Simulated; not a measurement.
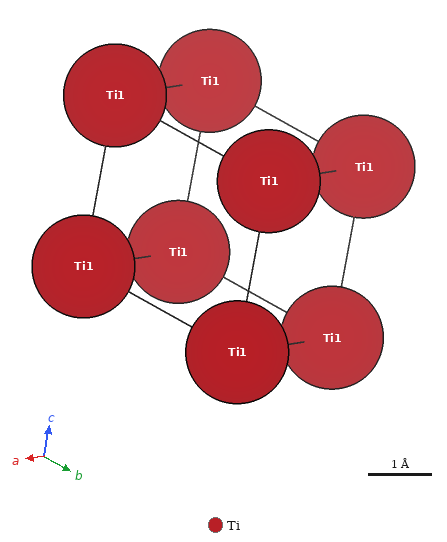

Figure 1. The input geometry (spheres-only view of the cell of the calculation, seen at an oblique angle; atoms are numbered from 1 in the order of the input).

# Ti: single-point calculation

Ti (1 atom in the cell), computed with DFT PBE, scalar-relativistic, plane waves, PAW, no spin polarisation.

The structure was built on a prototype by a generator; it need not be a known phase. It belongs to a series of runs on one base structure; here: volume 17.223 Å³/atom. Figures and captions count atoms from 1; the log counts them from 0 in places.

The program's output
```
Engine: dft, aarch64-unknown-linux-gnu
Pseudopotentials: kind: paw
Pseudopotential: Ti, paw, valence charge 12, recommended cutoff 420 eV (normal), Ti.paw
Functional definition: PBE
  parameter kappa = 0.804
  parameter beta = 0.06672455060314922
  exchange = pbe_x(kappa = kappa, mu = beta*pi^2/3)
  correlation = pbe_c(beta = beta)
Crystal: 1 atoms, lattice volume = 17.223 Å³
Basis set: ecut = 600 eV, 603 PW (Γ), exchange–correlation on 54×54×54 points (8 copies of the dense FFT grid, shifted against one another)
Bands: 10, of which v1, the nominal top of the filled ones, is band 6 counted from 1 (5 counted from 0)
Symmetry: 48 space group operations
Space group: Im-3m (ITA 229), of the structure as read, at distance tolerance 2.6e-5 Å
k-points: 29 of 512
Non-local potential: Ti, projectors of the file, l = 0: 3, l = 1: 2, l = 2: 3, l = 3: 1
PAW form: soft (Blöchl's): semilocal exchange-correlation on the pseudo side does not see the compensation charge
PAW one-centre angular grid: Ti, 590 points (default); XC on 64 Gauss nodes
Initial density: superposition of atomic densities (neutral atoms: chi_scale 0, normalization atom), corrected by the library's trained network
Initial wavefunctions: pseudopotential atomic-orbital guess
Functional: x = pbe(κ = 0.804, μ = 0.2195149727645171), c = pbe(β = 0.06672455060314922)
SCF iter   1: F=—  HF=-2499.560805 eV  |F-HF|=—  |Δ(HF+E_count)|=         —  Δρ=2.35e-3  dr2=8.57e-4  ethr=1.77e-3  ⟨swp⟩=4.6  Hψ=1548  notcnv=0
preconditioner: auto → none  [metal: Δε(μ)=0.022 eV  Ē_g=4.155 eV  σ=0.050 eV  W_gap=0.23  n_scr=0 (ndim 8)  ℏωp=17.9 eV  f_vac=0.000  D(μ)=2.53/eV (n_scr^D=42)]
SCF iter   2: F=—  HF=-2499.560547 eV  |F-HF|=—  |Δ(HF+E_count)|=   2.58e-4  Δρ=1.09e-3  dr2=7.40e-5  ethr=7.14e-6  ⟨swp⟩=1.8  Hψ=594  notcnv=0  defer=3
SCF iter   3: F=—  HF=-2499.560548 eV  |F-HF|=—  |Δ(HF+E_count)|=   8.40e-7  Δρ=4.61e-4  dr2=1.51e-5  ethr=6.17e-7  ⟨swp⟩=2.3  Hψ=439  notcnv=0  defer=3
SCF iter   4: F=—  HF=-2499.560557 eV  |F-HF|=—  |Δ(HF+E_count)|=   9.27e-6  Δρ=1.99e-4  dr2=2.82e-6  ethr=1.26e-7  ⟨swp⟩=1.1  Hψ=293  notcnv=0  defer=3
SCF iter   5: F=—  HF=-2499.560559 eV  |F-HF|=—  |Δ(HF+E_count)|=   1.94e-6  Δρ=4.20e-5  dr2=1.22e-7  ethr=2.35e-8  ⟨swp⟩=2.0  Hψ=323  notcnv=0  defer=3
SCF iter   6: F=-2499.560559 eV  HF=-2499.560559 eV  |F-HF|=8.88e-10  |Δ(HF+E_count)|=   9.34e-8  Δρ=4.57e-6  dr2=1.47e-9  ethr=8.33e-10  ⟨swp⟩=4.1  Hψ=853  notcnv=0
SCF 1 converged in 6 iterations: F = -2499.560559 eV  dr2 = 1.47e-9
  greatest PAW one-centre occupation: 0.999 electrons in one spin orbital (limit 2), on the Ti atom at site 0 (counted from 0), in its partial waves of l = 0
```

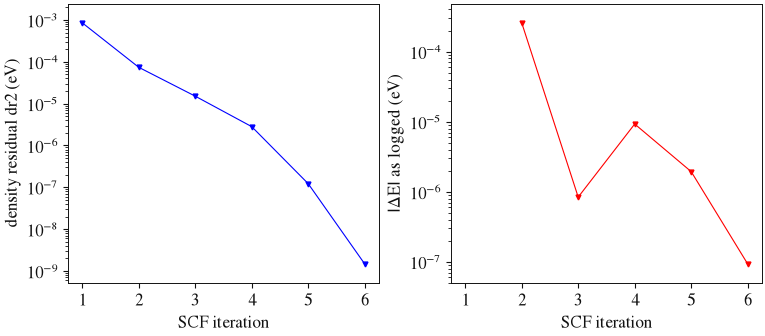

Figure 2. Convergence of the self-consistent field: density residual dr2 and size of the energy change against the SCF iteration. The residual falls at every step.

```
SCF converged after 6 iterations
Free energy (F): -2499.560559 eV
Harris-Foulkes:  -2499.560559 eV  (|F-HF|=8.88e-10)
Internal energy: -2499.557393 eV  (E = F + TS)
E sigma→0 (E₀):  -2499.558976 eV
Entropy (-TS):   -0.003166 eV (-3.166 meV/atom)
Fermi energy:    13.245110 eV
--- Per-component energies (eV) ---
  E_band       = -154.958490
  E_kinetic    = 272.894370
  E_local      = -808.912295  (includes V_loc(G=0)·N_el)
  E_nonlocal   = 8.453324
  E_hartree    = 332.942471
  E_xc         = -97.488322
  E_vxc        = -121.970846  (∫ρ·V_xc dr)
  E_paw        = -1047.835046  (= ΣΔE_a)
  E_vpaw       = -171.307366  (= ΣTr[D̂ρ^β])
  E_aug_tail   = -0.000000  (compensation charges beyond the density's cutoff)
  E_ewald      = -1159.611895
  E_smearing   = -0.003166  (= −TS)
  E_closure    = -0.000000  (closes the sum)
  Σ components = -2499.560559   (vs F -2499.560559, Δ=0.00e0)
--- Forces (eV/Å), atoms counted from 1 ---
  atom   1  Ti     0.00000000    -0.00000000     0.00000000
  max |Σ_I F_I| component: 2.75e-31 eV/Å
--- Stress (GPa, compression-positive) ---
       -0.009356      -0.000000      -0.000000
        0.000000      -0.009356      -0.000000
        0.000000      -0.000000      -0.009356
  P = ⅓ Tr σ = -0.0094 GPa (-0.094 kbar)
--- Band table (eV; the first three rows and the last of 29) ---
  k-point 0: bands = ["-43.2075", "-19.0692", "-19.0692", "-19.0692", "7.3111", "14.2610", "14.2610", "14.2610", "16.0421", "16.0421"]
  k-point 1: bands = ["-43.1876", "-19.1748", "-19.1017", "-19.0699", "7.8377", "14.0265", "14.1640", "14.6479", "15.8151", "16.0600"]
  k-point 2: bands = ["-43.1392", "-19.4239", "-19.1794", "-19.0715", "9.1984", "13.5064", "13.7203", "15.6884", "15.7500", "16.1458"]
  k-point 28: bands = ["-42.9744", "-19.5454", "-19.5454", "-19.5454", "11.1244", "11.1244", "17.2326", "17.2326", "17.2326", "21.6913"]
```

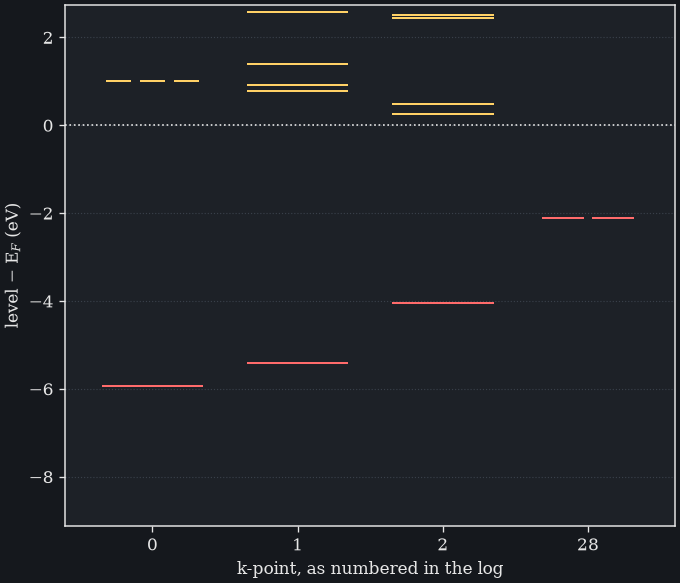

Figure 3. Kohn–Sham levels near the Fermi level (dotted) at the few k-points that the log prints; levels within 0.02 eV of each other stand side by side. The system is metallic on the full mesh.

The run was set up as follows.

Input file
```yaml
crystal:
  lattice:
    - [-1.6268651446, 1.6268651446, 1.6268651446]
    - [1.6268651446, -1.6268651446, 1.6268651446]
    - [1.6268651446, 1.6268651446, -1.6268651446]
  atoms:
    - { symbol: Ti, position: [0.0, 0.0, 0.0] }
basis:
  ecutwfc: 600
  ecutrho_ratio: 5
kpoints:
  mp_grid: { grid: [8, 8, 8] }
hamiltonian:
  xc: pbe
scf:
  occupations: { method: gaussian, width: 0.05 }
output:
  forces: true
  stress: true
  eigenvalues: true
```

Results in brief

```json
{"quantity": "outcome", "value": "converged"}
{"quantity": "space group (tolerance 0.01 Å)", "value": "Im-3m (229)"}
{"quantity": "electrons treated", "value": "12"}
{"quantity": "free energy", "value": "−2499.5606 eV"}
{"quantity": "Fermi energy", "value": "13.245 eV"}
{"quantity": "gap on the k-point mesh", "value": "none (metallic)"}
{"quantity": "pressure", "value": "−0.01 GPa"}
{"quantity": "largest force (length of the vector)", "value": "under 0.001 eV/Å"}
{"quantity": "hardware", "value": "2 threads of an Arm (aarch64) CPU, shared host"}
{"quantity": "peak memory", "value": "0.27 GiB"}
```

Cost: the PBE single point behind this took 0.45 s on 2 threads (processor not recorded). The program was a development build.
